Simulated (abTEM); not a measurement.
# Atom columns of YSi₂ along [100]: a STEM simulation

YSi₂ in the hexagonal space group P6/mmm; a = 4.072 Å and c = 4.013 Å. Multislice simulation (abTEM) with 100 keV electrons focused to a probe of 25 mrad half-angle, through 33 Å of crystal along [100], averaged over 2 snapshots of vibrating atoms. The potential is that of free atoms plus the change by bonding from a density by PBE in GPAW (a 450 eV cutoff and 7 × 7 × 6 k-points). The annular bright-field detector collects from 12 to 25 mrad. Columns that are equal by symmetry are averaged. Symbols in the lower left quarter mark the atom columns.

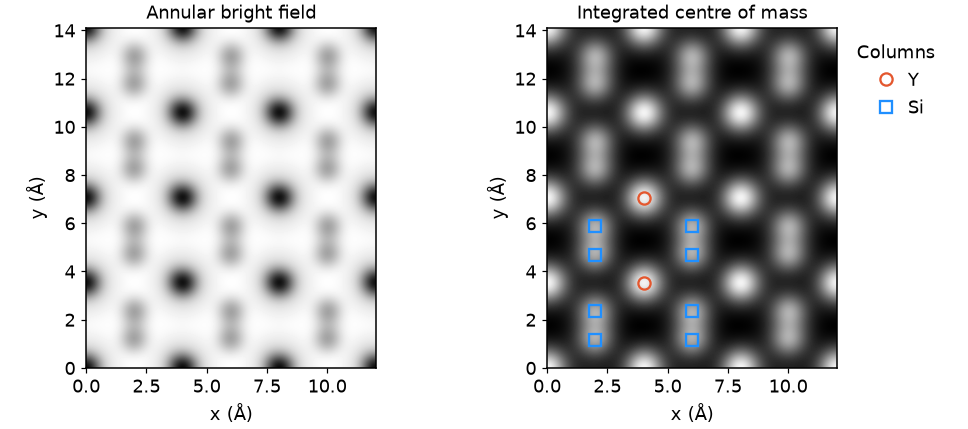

In the annular bright field atoms are dark: the Y column lies about 53 % under the open gap and Si about 20 %. The integrated centre-of-mass signal is built from the deflection of the beam and is bright on the atoms; here the Y column is the brightest and Si the faintest of the columns. Some neighbouring columns of the same kind lie only 1.17 Å apart and run together in the picture.

The structure is taken as given: this run doesn't tell whether it is the form that the compound takes at room conditions.

Measured cost: 13 s on 1 thread of Arm Neoverse V2, shared host (abTEM, STEM image, YSi2).
